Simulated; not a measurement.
# Diamond(111) ending in Cl, face by face

A diamond(111) slab of 6 atomic planes whose upper face ends in Cl on 25 % of the surface atoms and hydrogen on the rest, and whose lower face ends in hydrogen (a = 2.522 Å in the plane for the 1 × 1 cell; the run's own cell, to which the k-points belong, is 2 × 2). Each panel weighs the states by their share in the outer region on that side and the vacuum beyond, unfolded onto the zone of the 1 × 1 surface cell. Calculated with the PBE functional (a plane-wave cutoff of 420 eV and 6 × 6 × 1 k-points). Zero is the highest filled state on the path.

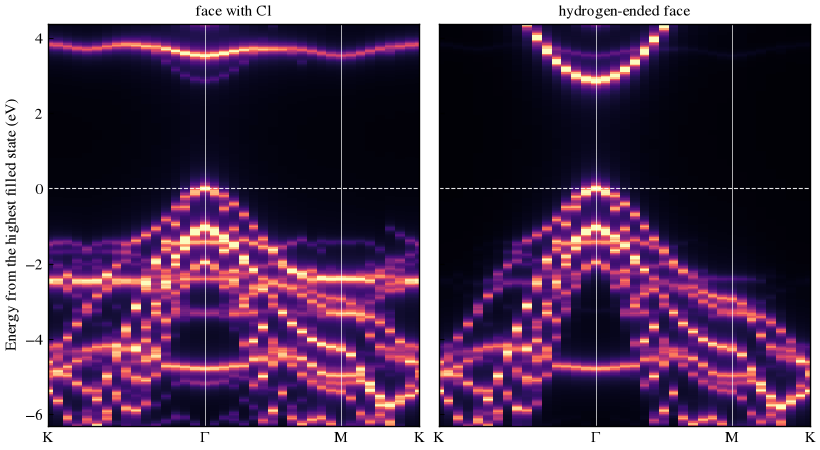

Some levels keep to one side. These, for example, have over 60 % of the weight in the outer layers of one face and under 10 % in those of the other:

```
            held by  point  energy (eV)  share there (%)  share at the other face (%)
       face with Cl      K        −2.43               96                            1
       face with Cl      Γ        −2.40               93                            1
       face with Cl      K        −2.51               92                            1
hydrogen-ended face      Γ         2.87               85                            3
```

For comparison, half of the levels shown have more than 31 % of their weight in the outer layers with Cl and more than 31 % in those of the other face. In so thin a slab bulk bands appear as separate lines too, which reach both faces. Empty levels, the lowest ones included, can lie mostly in the vacuum beyond the atoms, which counts to the nearer face. For this picture levels are drawn 120 meV wide (full width at half height); bright means much weight. Each panel has its own colour scale. Spin–orbit coupling is left out.

Run time: 2.4 min on 4 threads of Intel Xeon at 2.50GHz (Skylake/Cascade Lake), shared host (SCF, states at listed k-points and DOS, PBE, H7C24Cl, 32 atoms, k-mesh 6×6×1, cutoff 420 eV).
